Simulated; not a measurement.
# How well the gap of GaN (honeycomb multilayer) can be computed

Wanted: the gap of GaN (honeycomb multilayer) by functionals, hybrids and G0W0, carried to the basis limit, with what remains uncertain.

Calculated with an electronic-structure code; density functionals, hybrids, G0W0, plane waves, PAW.

## (1) Set-up

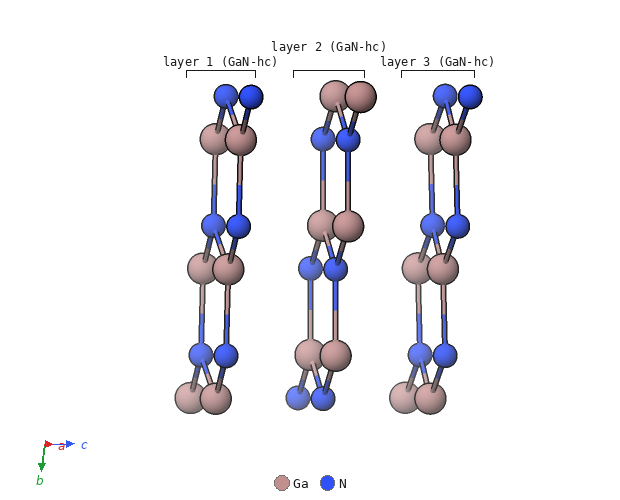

Start, viewed from the side, with the c axis across the page; gallium pink, nitrogen blue. 2×3×1 cells are drawn.

The cell holds 6 atoms: 3 Ga and 3 N. Cell: a = 3.278 Å, b = 3.278 Å, c = 32.900 Å, α = 90.0°, β = 90.0°, γ = 120.0°. Regions: layer 1 (GaN-hc), 2 atoms (1 Ga and 1 N); layer 2 (GaN-hc), 2 atoms (1 Ga and 1 N); layer 3 (GaN-hc), 2 atoms (1 Ga and 1 N). Vacuum lies along c.

The structure was relaxed with PBE-D3(BJ). The runs that relaxed it are not among those shown. The Coulomb interaction is cut off across the vacuum.

## (2) PBE bands

Levels along a band path, at the cheap level, show where the edges lie and whether the meshes to come will hold them.

This step: DFT, PBE, plane waves, PAW; PAW set soft_1.

Input file input.yaml:

```yaml
crystal:
  lattice:
    - [3.2778388003, 0.0, 0.0]
    - [-1.6389194002, 2.8386916706, 0.0]
    - [0.0, 0.0, 32.9]
  atoms:
    - { symbol: Ga, position: [0.3333333333, 0.6666666667, 0.4276358944] }
    - { symbol: "N", position: [0.6666666667, 0.3333333333, 0.4261069584] }
    - { symbol: Ga, position: [0.6666666667, 0.3333333333, 0.5] }
    - { symbol: "N", position: [0.3333333333, 0.6666666667, 0.5] }
    - { symbol: Ga, position: [0.3333333333, 0.6666666667, 0.5723641056] }
    - { symbol: "N", position: [0.6666666667, 0.3333333333, 0.5738930416] }
  periodic: [true, true, false]
kpoints:
  mp_grid: { grid: [6, 6, 1] }
  band_path:
    path:
      - [0, 0, 0]
      - [0.5, 0, 0]
      - [0.3333333333333, 0.3333333333333, 0]
      - [0, 0, 0]
    npoints: 10
hamiltonian:
  xc: pbe
  pseudopotentials: { kind: paw, paw: { folder: soft_1 } }
scf:
  occupations: { method: fermi_dirac, width: 0.02 }
  n_extra_bands: 6
output:
  eigenvalues: true
  write_density: true
  write_potential: true
  elf: true
  volumetric_format: npy
```

Run with:

```bash
> dft run input.yaml --threads 4 --pin off --max-ram 17510MiB --backend cpu --events-out ev --progress --plain --runs-dir out
```

Numbers of over 12 decimals in the logs are rounded to 6 here.

What it wrote:

```text
scf.n_extra_bands = 6 over 27 filled bands (N_el = 54.0): the run solves 33 bands
Engine: dft, aarch64-unknown-linux-gnu
Pseudopotentials: kind: paw
Pseudopotential: Ga, paw, valence charge 13, recommended cutoff 420 eV (normal), soft_1/Ga.paw
Pseudopotential: N, paw, valence charge 5, recommended cutoff 420 eV (normal), soft_1/N.paw
Functional definition: PBE
  parameter kappa = 0.804
  parameter beta = 0.066725
  exchange = pbe_x(kappa = kappa, mu = beta*pi^2/3)
  correlation = pbe_c(beta = beta)
Crystal: 6 atoms, lattice volume = 306.127 Å³
Basis set: ecut = 420 eV, 6085 PW (Γ)
Bands: 33, of which v1, the nominal top of the filled ones, is band 27 counted from 1 (26 counted from 0)
Symmetry: 12 space group operations
Space group: P-6m2 (ITA 187), of the structure as read, at distance tolerance 6.7e-5 Å
k-points: 7 of 36 (time reversal used)
Non-local potential: Ga, projectors of the file, l = 0: 2, l = 1: 2, l = 2: 3, l = 3: 1
Non-local potential: N, projectors of the file, l = 0: 2, l = 1: 2, l = 2: 1
PAW form: soft (Blöchl's): semilocal exchange-correlation on the pseudo side does not see the compensation charge
PAW one-centre angular grid: Ga, 590 points (default); XC on 64 Gauss nodes
PAW one-centre angular grid: N, 110 points (default); XC on 64 Gauss nodes
Initial density: superposition of atomic densities (neutral atoms: chi_scale 0, normalization atom)
Initial wavefunctions: pseudopotential atomic-orbital guess
Functional: x = pbe(κ = 0.804, μ = 0.219515), c = pbe(β = 0.066725)
SCF iter   1: F=—  HF=-12508.826839 eV  |F-HF|=—  |Δ(HF+E_count)|=         —  Δρ=8.07e-2  dr2=2.39e1  ethr=3.10e-3  ⟨swp⟩=11.9  Hψ=1488  notcnv=0
preconditioner: auto → Resta (q_TF=auto, 2.043 Å⁻¹)  ε∞=2.0  [insulator: Δε(μ)=3.663 eV  Ē_g=15.588 eV  σ=0.020 eV  W_gap=1.00  n_scr=20 (ndim 8)  ℏωp=15.6 eV  f_vac=0.725  D(μ)=0.00/eV (n_scr^D=0)  ε∞_Penn≈2.0  vacuum switching on, ρ_ref=1.8e-2 e/Å³]
SCF iter   2: F=—  HF=-12502.537295 eV  |F-HF|=—  |Δ(HF+E_count)|=    6.29e0  Δρ=3.53e-2  dr2=1.96e0  ethr=3.10e-3  ⟨swp⟩=4.4  Hψ=646  notcnv=0  defer=9
SCF iter   3: F=—  HF=-12502.097224 eV  |F-HF|=—  |Δ(HF+E_count)|=   4.40e-1  Δρ=1.30e-2  dr2=2.77e-1  ethr=3.10e-3  ⟨swp⟩=4.0  Hψ=593  notcnv=0  defer=9
SCF iter   4: F=—  HF=-12502.121436 eV  |F-HF|=—  |Δ(HF+E_count)|=   2.42e-2  Δρ=5.79e-3  dr2=7.19e-2  ethr=5.13e-4  ⟨swp⟩=4.1  Hψ=597  notcnv=0  defer=9
SCF iter   5: F=—  HF=-12502.087056 eV  |F-HF|=—  |Δ(HF+E_count)|=   3.44e-2  Δρ=1.01e-3  dr2=3.81e-3  ethr=1.33e-4  ⟨swp⟩=3.1  Hψ=526  notcnv=0  defer=9
SCF iter   6: F=—  HF=-12502.086238 eV  |F-HF|=—  |Δ(HF+E_count)|=   8.18e-4  Δρ=5.11e-4  dr2=5.92e-4  ethr=7.06e-6  ⟨swp⟩=3.0  Hψ=570  notcnv=0  defer=9
SCF iter   7: F=—  HF=-12502.086421 eV  |F-HF|=—  |Δ(HF+E_count)|=   1.83e-4  Δρ=1.31e-4  dr2=1.10e-4  ethr=1.10e-6  ⟨swp⟩=2.9  Hψ=458  notcnv=0  defer=9
SCF iter   8: F=—  HF=-12502.086446 eV  |F-HF|=—  |Δ(HF+E_count)|=   2.55e-5  Δρ=8.03e-5  dr2=1.97e-5  ethr=2.04e-7  ⟨swp⟩=3.3  Hψ=511  notcnv=0  defer=9
SCF iter   9: F=—  HF=-12502.086378 eV  |F-HF|=—  |Δ(HF+E_count)|=   6.82e-5  Δρ=2.37e-5  dr2=1.99e-6  ethr=3.65e-8  ⟨swp⟩=3.1  Hψ=496  notcnv=0  defer=9
SCF iter  10: F=—  HF=-12502.086378 eV  |F-HF|=—  |Δ(HF+E_count)|=   4.04e-7  Δρ=8.65e-6  dr2=2.01e-7  ethr=3.69e-9  ⟨swp⟩=2.7  Hψ=478  notcnv=0  defer=9
SCF iter  11: F=-12502.086378 eV  HF=-12502.086378 eV  |F-HF|=4.75e-9  |Δ(HF+E_count)|=   1.56e-7  Δρ=1.96e-6  dr2=1.11e-8  ethr=1.85e-10  ⟨swp⟩=17.3  Hψ=1366  notcnv=0
SCF 1 converged in 11 iterations: F = -12502.086378 eV  dr2 = 1.11e-8
[...]
NSCF: frozen V_eff on 31 k-points
WARN: The output density's exchange-correlation potential varies sharply where the density is thin. Do not read a vacuum level from v_tot or v_xc, or from such a field of the output density. On a cell that repeats whose density bears no net charge and no dipole along the vacuum's axis use v_es (v_loc + v_h of the components); under efield.dipole_correction with no amplitude use v_es + v_field, which holds any externa [...]
SCF converged after 11 iterations
Free energy (F): -12502.086378 eV
Harris-Foulkes:  -12502.086378 eV  (|F-HF|=4.75e-9)
Internal energy: -12502.086378 eV  (E = F + TS)
E sigma→0 (E₀):  -12502.086378 eV
Fermi energy:    -4.288025 eV
--- Per-component energies (eV) ---
  E_band       = -823.812777
  E_kinetic    = 719.214682
  E_local      = -172409.580701  (includes V_loc(G=0)·N_el)
  E_nonlocal   = -164.985674
  E_hartree    = 86363.587921
  E_xc         = -365.353916
  E_vxc        = -390.501017  (∫ρ·V_xc dr)
  E_paw        = -6372.046652  (= ΣΔE_a)
  E_vpaw       = -1305.142209  (= ΣTr[D̂ρ^β])
  E_aug_tail   = 0.002067  (compensation charges beyond the density's cutoff)
  E_ewald      = 79727.075894
  E_smearing   = -0.000000  (= −TS)
  E_closure    = -0.000000  (closes the sum)
  Σ components = -12502.086378   (vs F -12502.086378, Δ=0.00e0)
--- Band table (eV; the first three rows and the last of 7) ---
  k-point 0: bands = [... 23 lower, -5.9258, -5.9258, -5.6830, -5.6830, -3.3497, -2.0817, -1.8739 (-1.8739°), -0.3785 (-0.3866°), ... 2 higher]
  k-point 1: bands = [... 23 lower, -6.8019, -6.4008, -6.0645, -5.3360, -1.9416, -1.4191 (-1.4191°), -0.6801 (-0.6801°), 0.0790 (0.0742°), ... 2 higher]
  k-point 2: bands = [... 23 lower, -7.2204, -6.7776, -6.2454, -5.4157, -0.9350, -0.7084, -0.4763, 0.7150 (0.7150°), ... 2 higher]
  k-point 6: bands = [... 23 lower, -8.8638, -6.6031, -6.4638, -5.3248, 0.1149, 0.8729, 1.9863, 2.0098, ... 2 higher]
  ° read free of the cell's end (the report's vacuum.weakly_bound_levels)
```

Elapsed: 5.2 s, on 4 threads of Arm Neoverse V2, shared host; peak memory 0.61 GiB; 20 s of CPU time.

The column dr2 measures how far the density is from self-consistency, as an energy; F and HF (Harris–Foulkes) agree once it is small.

This step gave:

* filled bands: 27
* gap: 1.898 eV
* valence top at: k = (0.133, 0.133, 0.000)
* conduction bottom at: Γ
* least direct gap: 2.333 eV
* cell height: 32.9 Å
* thickness between outer atoms: 4.862 Å
* ionisation potential (top face): 5.248 eV
* electron affinity (top face): 3.350 eV

The gap is indirect, with the least direct gap 0.44 eV higher.

The electronic bands at the labelled points (eV, zero at the top of the highest nominally filled band):

```
point  band 24  band 25  band 26  band 27  band 28  band 29  band 30  band 31
    Γ    -0.68    -0.68    -0.44    -0.44     1.90     3.17     3.37     4.87
    M    -2.34    -1.86    -0.64    -0.53     4.24     4.27     5.16     5.60
    K    -3.62    -1.36    -1.22    -0.08     5.36     6.12     7.23     7.26
    Γ    -0.68    -0.68    -0.44    -0.44     1.90     3.17     3.37     4.87
```

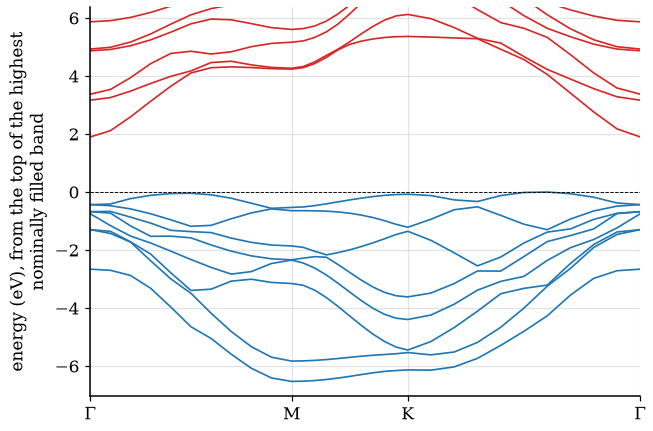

Electronic bands along the path; lines of filled and empty bands in two colours.

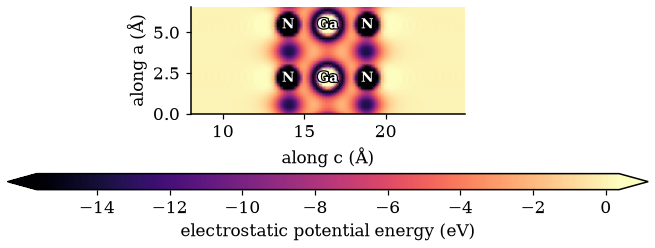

Electrostatic potential energy in the ca plane at fractional y = 0.333, with atoms of N and Ga within 0.2 Å of it. With pseudopotentials it is smooth inside the atoms' cores, unlike the true potential. The far vacuum is left out of the map.

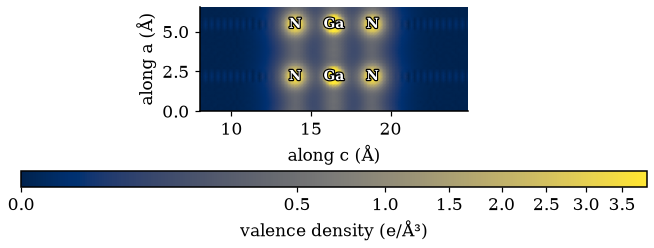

Valence density in the ca plane at fractional y = 0.333, with atoms of N and Ga within 0.2 Å of it. It is the smooth field of the valence electrons, not physical close to the nuclei. The colour scale is stretched toward low values. The far vacuum is left out of the map.

## (3) PBE+SOC

Spin-orbit coupling can split or shift the edges; a non-collinear run measures by how much.

This step: DFT, PBE with spin-orbit coupling, plane waves, PAW; PAW set soft_1.

input.yaml, the sections that differ from step 2:

```yaml
kpoints:
  mp_grid: { grid: [6, 6, 1] }
  band_path:
    path:
      - [0.0, 0.0, 0.0]
      - [0.5, 0.0, 0.0]
      - [0.3333333333, 0.3333333333, 0.0]
      - [0.1333333333, 0.1333333333, 0.0]
    npoints: 1
hamiltonian:
  xc: pbe
  pseudopotentials: { kind: paw_fr, paw: { folder: soft_1 } }
scf:
  occupations: { method: fixed }
  n_extra_bands: 12
magnetization:
  noncollinear: true
  spin_orbit: true
# crystal, output: as in step 2
```

What it wrote:

```text
[...]
non-collinear run that drives no moment, with spin-orbit: no starting moment large enough to seed its density (crystal.atoms[].spin), no starting occupations that ask for one, no magnetisation constraint and no magnetic field, so the semilocal B_xc is pinned to zero
Crystal: 6 atoms, lattice volume = 306.127 Å³
Basis set: ecut = 420 eV, 6085 PW (Γ)
[...]
k-point 1: bands = [... 50 lower, -6.0651, -6.0651, -5.3363, -5.3363, -1.9419, -1.9419, -1.4194 (-1.4194°), -1.4194 (-1.4194°), ... 8 higher]
  k-point 2: bands = [... 50 lower, -6.2456, -6.2456, -5.4159, -5.4159, -0.9365, -0.9365, -0.7085, -0.7085, ... 8 higher]
  k-point 6: bands = [... 50 lower, -6.4676, -6.4605, -5.3279, -5.3220, 0.1117, 0.1134, 0.8694, 0.8739, ... 8 higher]
  ° read free of the cell's end (the report's vacuum.weakly_bound_levels)
[key lines of the parts left out:]
SCF converged after 11 iterations
Magnetization: |M| = 0.0000 μB,  M = (+0.0000, +0.0000, +0.0000) μB
Free energy (F): -12502.326870 eV
Fermi energy:    -5.262272 eV
```

It took 25 s on 4 threads; peak memory 1.8 GiB.

Numbers from this step:

```yaml
gap: 1.897 eV
valence_top_at: k = (0.133, 0.133, 0.000)
conduction_bottom_at: Γ
least_direct_gap: 2.330 eV
ionisation_potential_top_face: 5.246 eV
electron_affinity_top_face: 3.350 eV
```

The gap is that of PBE.

## (4) HSE06

HSE06 mixes in a quarter of exact exchange at short range. Exchange couples all pairs of k points, which makes a full band path dear, so levels are read on the mesh and at chosen points.

This step: DFT, HSE06, plane waves, PAW; PAW set soft_1.

Edit input.yaml of step 3 so:

```diff
@@ -23,15 +23,8 @@
 hamiltonian:
-  xc: pbe
-  pseudopotentials: { kind: paw_fr, paw: { folder: soft_1 } }
+  xc: hse06
+  pseudopotentials: { kind: paw, paw: { folder: soft_1 } }
 scf:
   occupations: { method: fixed }
-  n_extra_bands: 12
-magnetization:
-  noncollinear: true
-  spin_orbit: true
+  n_extra_bands: 6
 output:
   eigenvalues: true
-  write_density: true
-  write_potential: true
-  elf: true
-  volumetric_format: npy
```

What it wrote:

```text
[...]
davidson cushion auto → on  (no smearing: the cushion is to keep the highest requested band from converging to the state above it; pin scf.eigensolver.cushion to override)
Crystal: 6 atoms, lattice volume = 306.127 Å³
Basis set: ecut = 420 eV, 6085 PW (Γ)
Bands: 33, of which v1, the nominal top of the filled ones, is band 27 counted from 1 (26 counted from 0)
Symmetry: 12 space group operations
[...]
k-points: 7 of 36 (time reversal used)
[...]
k-point 0: bands = [... 23 lower, -6.6109, -6.6101, -6.3417, -6.3417, -2.7757, -1.5347, -1.0576, -0.1961, ... 2 higher]
  k-point 1: bands = [... 23 lower, -7.5521, -7.1137, -6.7438, -5.9823, -1.3837, -0.9000, 0.1442, 0.3839, ... 2 higher]
  k-point 2: bands = [... 23 lower, -7.9844, -7.4995, -6.9876, -6.1059, -0.3453, -0.0381, 0.1612, 1.4284, ... 2 higher]
  k-point 6: bands = [... 23 lower, -9.7423, -7.3564, -7.2555, -6.0242, 0.7772, 1.6106, 2.7599, 2.8164, ... 2 higher]
  the weakly bound empty levels are not read free of the cell's end (exact_exchange)
[key lines of the parts left out:]
Free energy (F): -12503.411808 eV
Fermi energy:    -5.933997 eV
```

Run time: 63 s. Hardware: 4 threads; peak memory 3.9 GiB; 3.9 min of CPU time.

Numbers from this step:

| Property | Result |
| --- | --- |
| gap | 3.129 eV |
| valence top at | k = (0.133, 0.133, 0.000) |
| conduction bottom at | Γ |
| least direct gap | 3.566 eV |
| ionisation potential (top face) | 5.905 eV |
| electron affinity (top face) | 2.776 eV |

The gap stands +1.23 eV against PBE.

## (5) G0W0, 6×6×1 mesh, 150 empty bands, screening to 36 eV, PAW set soft_1 files

G0W0 replaces the xc potential by the self-energy, built once from these orbitals. Only a window of levels is corrected, while the sums run over the empty bands that the input names. This step takes PAW set soft_1 files.

This step: G0W0 on PBE, plane waves, PAW; PAW set soft_1.

Edit input.yaml of step 4 so:

```diff
@@ -15,11 +15,4 @@
   mp_grid: { grid: [6, 6, 1] }
-  band_path:
-    path:
-      - [0.0, 0.0, 0.0]
-      - [0.5, 0.0, 0.0]
-      - [0.3333333333, 0.3333333333, 0.0]
-      - [0.1333333333, 0.1333333333, 0.0]
-    npoints: 1
 hamiltonian:
-  xc: hse06
+  xc: pbe
   pseudopotentials: { kind: paw, paw: { folder: soft_1 } }
@@ -27,4 +20,7 @@
   occupations: { method: fixed }
-  n_extra_bands: 6
-output:
-  eigenvalues: true
+gw:
+  n_empty_bands: 150
+  ecut_chi: 36
+  qp_bands: [v2, c2]
+  qp_kpoints: band_edges
+  screening: { model: contour_deformation }
```

What it wrote:

```text
[...]
Crystal: 6 atoms, lattice volume = 306.127 Å³
Basis set: ecut = 420 eV, 6085 PW (Γ)
Bands: 33, of which v1, the nominal top of the filled ones, is band 27 counted from 1 (26 counted from 0)
Symmetry: 12 space group operations
[...]
k-points: 7 of 36 (time reversal used)
[...]
1    29     -1.4191    -8.7027    -2.8382   -12.6766  0.8031    -0.2469    -0.2834  root
[...]
6    26     -6.4638   -20.8004     3.6878   -16.5971  0.7417    -6.9868    -6.9792  root
     6    27     -5.3248   -21.8515     3.4848   -18.0300  0.7559    -5.6639    -5.6615  root
     6    28      0.1149    -6.4006    -3.6115   -11.0636  0.7983     1.1958     1.1665  root
     6    29      0.8730    -7.5584    -3.7212   -12.5251  0.7725     2.1671     2.1185  root
[key lines of the parts left out:]
SCF converged after 11 iterations
Free energy (F): -12502.086378 eV
Fermi energy:    -5.262927 eV
```

The job ended after 33 s (4 threads; peak memory 1.5 GiB).

This step gave:

```
bands summed                                 : 177
plane waves in the screening matrix          : 171
G0W0 gap on the mesh                         : 3.139 eV
k of the valence top                         : 0.1667, 0.1667, 0
k of the conduction bottom                   : 0, 0, 0
starting gap on the mesh                     : 1.913 eV
least direct G0W0 gap on the computed points : 3.664 eV
```

The gap on the mesh goes from 1.91 eV to 3.14 eV, a correction of +1.23 eV. Between the two edge states, bare exchange in place of the xc potential would open the gap by 7.63 eV, and correlation takes back 6.41 eV.

[end of part 1 of 2]

[Paths, hosts, dates, memory and timing lines, banners, echoed tables and standing remarks are left out of the program output.]

[Logs are printed without paths, hosts, clocks, repeated set-up lines and the standing remarks that a program may print on its own settings, such as how far it seeks lower states.]

[Runs of the session that timed out or met a known fault of the program may be left out.]

[Cells called generated may have been cut or substituted from an entry of the Crystallography Open Database or the Materials Project.]

[Hosts, paths, dates, database ids (printed as entryN), source tags and the programs' standing remarks are cut or masked in the printed files.]
